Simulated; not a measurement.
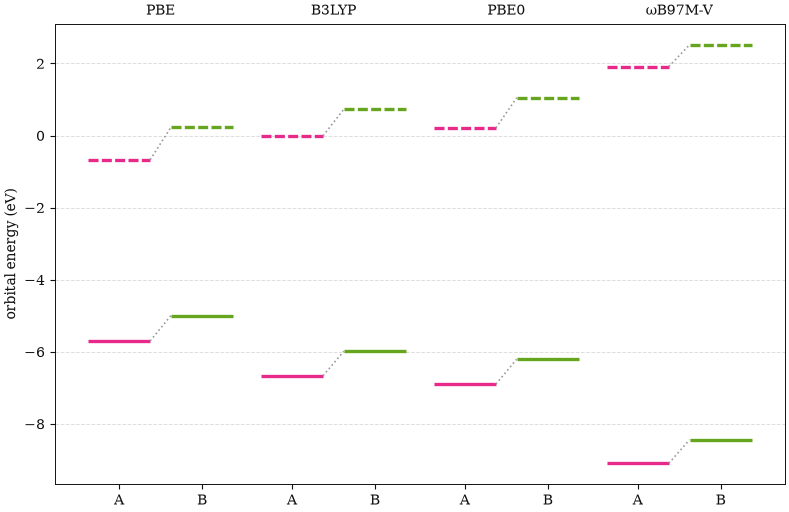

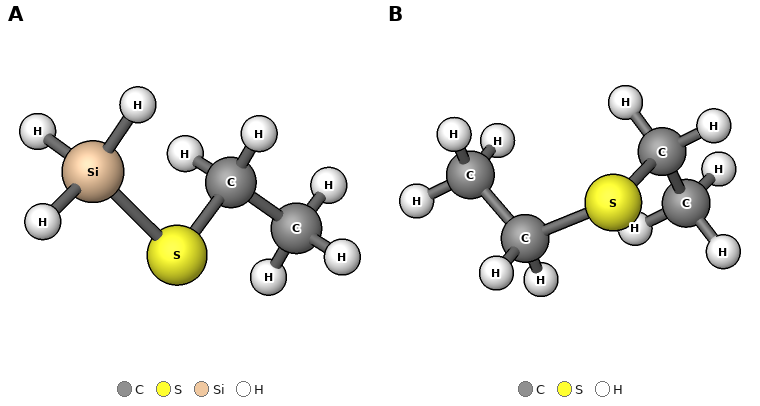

One change: A, C₂H₈SSi (SMILES CCS[SiH3]), becomes B, C₄H₁₀S (SMILES CCSCC). SiH₃ on S is replaced by C₂H₅. HOMO (solid) and LUMO (dashed) computed in def2-TZVPP at PBE0-D4/def2-TZVP geometries, both minima by their frequencies, gas phase. Empty levels above zero depend strongly on the basis.

> What does the change do to HOMO and LUMO?

PBE: the HOMO rises by 0.71 eV, the LUMO rises by 0.90 eV, and the separation goes from 5.03 to 5.23 eV. B3LYP: the HOMO rises by 0.68 eV, the LUMO rises by 0.74 eV, and the separation goes from 6.66 to 6.71 eV. PBE0: the HOMO rises by 0.69 eV, the LUMO rises by 0.84 eV, and the separation goes from 7.11 to 7.25 eV. ωB97M-V: the HOMO rises by 0.65 eV, the LUMO rises by 0.61 eV, and the separation goes from 11.01 to 10.96 eV.

> Do the functionals agree on the effect?

They agree on the direction for both levels; the HOMO shift lies between 0.65 and 0.71 eV and the LUMO shift between 0.61 and 0.90 eV, while the separations themselves differ by up to 6.0 eV between functionals.

Note: one conformer of each flexible molecule.
